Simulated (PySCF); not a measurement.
# C₅H₇GeNS₂: NMR shielding calculation

C₅H₇GeNS₂, SMILES C=C[S][GeH2][c]1cncs1, computed with GIAO PBE0/pcSseg-1 NMR shielding, non-relativistic, IEF-PCM chloroform (PySCF 2.14.0).

The geometry comes from this level: GFN2-xTB. Figures and captions count atoms from 1; the log counts them from 0 in places.

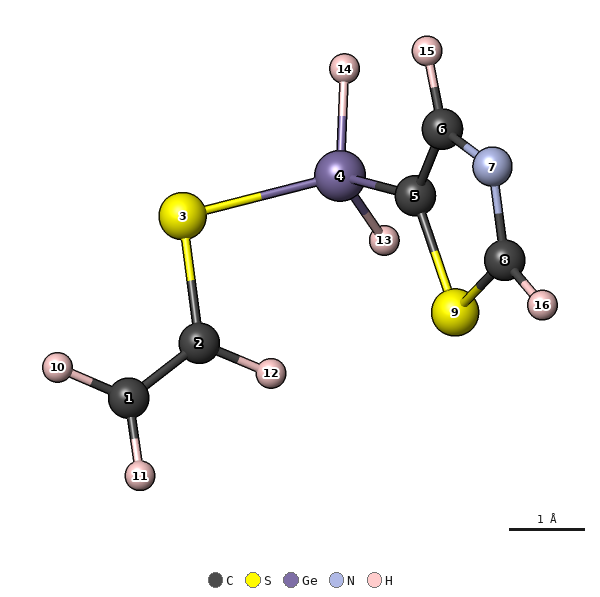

Fig. 1: The structure (ball-and-stick view, seen at a tilt; atoms are numbered from 1 in the order of the input). Sticks mark near contacts. Bond lengths as drawn: C–C 1.32 to 1.37 Å, C–Ge 1.94 Å, C–H 1.07 to 1.08 Å, C–N 1.28 to 1.35 Å, C–S 1.73 to 1.77 Å, Ge–H 1.50 to 1.51 Å and Ge–S 2.22 Å.

Results in brief

| quantity | value |
| --- | --- |
| outcome | converged |
| total energy | −3121.752508 hartree |
| HOMO | −6.65 eV |
| LUMO | −1.23 eV |
| dipole moment | 2.13 D |
| isotropic shielding, C | 22.2 to 62.3 ppm |
| isotropic shielding, S | 199.4 to 565.1 ppm |
| isotropic shielding, Ge | 1433.4 ppm |
| isotropic shielding, N | −81.0 ppm |
| isotropic shielding, H | 22.9 to 26.3 ppm |
| hardware | 1 CPU thread, shared host |
| wall time | 80 s |
| peak memory | 1.2 GiB |

Notes

Spin–orbit coupling is left out, which matters for the heavy atoms.

Input
```
{"job": {"kind": "nmr", "xc": "PBE0", "basis": "pcSseg-1", "solvent": "chloroform", "pop": false}, "charge": 0, "multiplicity": 1}
C      2.997363     0.763585    -1.367150
C      2.271129     0.287025    -0.373556
S      1.789398     1.279343     1.012203
Ge     0.236519    -0.064588     1.844989
C     -1.215126    -0.297032     0.573690
C     -2.422861     0.335295     0.500495
N     -3.209286    -0.018470    -0.536784
C     -2.648797    -0.900802    -1.276980
S     -1.070054    -1.391818    -0.757037
H      3.318240     1.790376    -1.387856
H      3.296856     0.135280    -2.188200
H      1.946915    -0.744897    -0.339793
H      0.836167    -1.421280     2.134423
H     -0.296577     0.558528     3.102653
H     -2.774149     1.070228     1.203505
H     -3.095184    -1.322861    -2.154870
```

The first line tells a small driver script what to run in PySCF; the rest is the geometry in Å.

Launch command:
```bash
OMP_NUM_THREADS=1 python <driver script> task.json out
```

The program's output
```
coarse grid: 68376 points
cycle   1  E = -3121.6691337251  dE =  8.342e-01  |g| = 9.377e-01  |ddm| = 4.158e+00
cycle   2  E = -3121.6131937237  dE =  5.594e-02  |g| = 1.037e+00  |ddm| = 1.229e+00
cycle   3  E = -3121.7455467315  dE = -1.324e-01  |g| = 1.708e-01  |ddm| = 8.357e-01
cycle   4  E = -3121.7511134300  dE = -5.567e-03  |g| = 8.069e-02  |ddm| = 2.081e-01
cycle   5  E = -3121.7524425113  dE = -1.329e-03  |g| = 9.485e-03  |ddm| = 7.251e-02
cycle   6  E = -3121.7524589048  dE = -1.639e-05  |g| = 5.232e-03  |ddm| = 1.329e-02
cycle   7  E = -3121.7524656295  dE = -6.725e-06  |g| = 1.358e-03  |ddm| = 6.007e-03
final grid: 141168 points
cycle   8  E = -3121.7525060935  dE =  8.700e-07  |g| = 2.307e-03  |ddm| = 4.076e-03
cycle   9  E = -3121.7525025878  dE =  3.506e-06  |g| = 4.284e-03  |ddm| = 6.262e-03
cycle  10  E = -3121.7525075447  dE = -4.957e-06  |g| = 2.120e-04  |ddm| = 4.022e-03
cycle  11  E = -3121.7525075561  dE = -1.140e-08  |g| = 5.685e-05  |ddm| = 2.458e-04
cycle  12  E = -3121.7525075568  dE = -6.294e-10  |g| = 1.165e-05  |ddm| = 5.140e-05
```

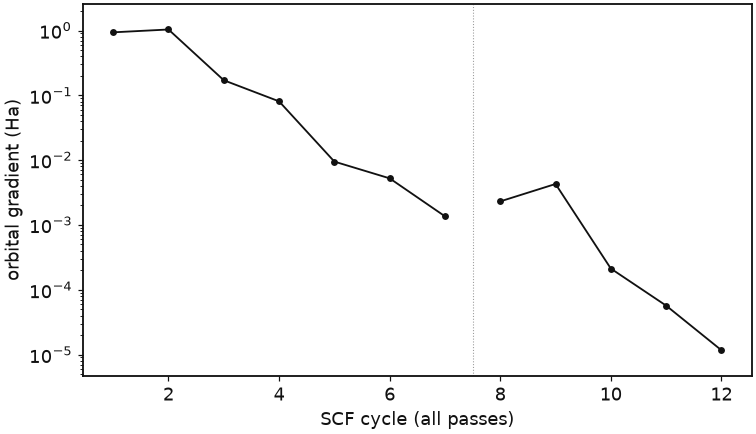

Fig. 2: Convergence of the self-consistent field: orbital gradient against the SCF cycle. The dotted line marks the change from a coarse to the final integration grid. The first 7 cycles use a coarse grid, the final grid takes over at cycle 8, and the field converges after 12 cycles in all.

```
converged SCF energy = -3121.7525075568

GIAO shielding tensors (ppm)
atom      isotropic    diamagn.    paramagn.     s11        s22        s33       span
  0 C       62.300     252.449    -190.149    -54.906     81.199    160.608    215.514
  1 C       47.881     260.686    -212.805    -63.547     63.324    143.866    207.412
  2 S      565.138    1057.682    -492.544    383.355    558.284    753.775    370.421
  3 Ge    1433.432    2754.457   -1321.025   1337.406   1430.604   1532.286    194.879
  4 C       49.766     268.656    -218.889    -25.570     25.654    149.216    174.786
  5 C       34.326     251.267    -216.941    -43.912     40.777    106.113    150.025
  6 N      -81.034     335.571    -416.605   -363.284   -114.806    234.987    598.271
  7 C       22.198     262.458    -240.259    -55.380     15.608    106.367    161.748
  8 S      199.434    1059.156    -859.722    -47.782    267.101    378.983    426.765
  9 H       25.952      30.038      -4.086     21.966     24.366     31.523      9.557
 10 H       25.802      29.585      -3.783     21.621     24.519     31.267      9.646
 11 H       25.237      33.357      -8.120     20.581     24.421     30.709     10.128
 12 H       26.082      28.051      -1.969     19.340     21.430     37.476     18.136
 13 H       26.299      28.399      -2.100     19.043     21.175     38.681     19.637
 14 H       23.409      31.353      -7.943     18.632     22.008     29.588     10.956
 15 H       22.888      30.311      -7.423     19.266     21.221     28.179      8.913
```

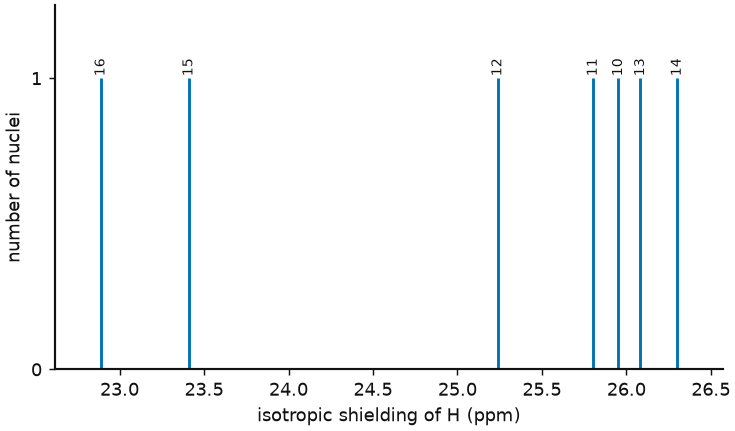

Fig. 3: Isotropic shieldings of the hydrogen nuclei in this fixed geometry, labelled by atom number; shielding grows to the right, so chemical shift grows to the left. The least shielded is H16 (22.9 ppm), the most shielded H14 (26.3 ppm).

Hardware: one thread of Arm Neoverse N1. The machine was shared with other jobs.
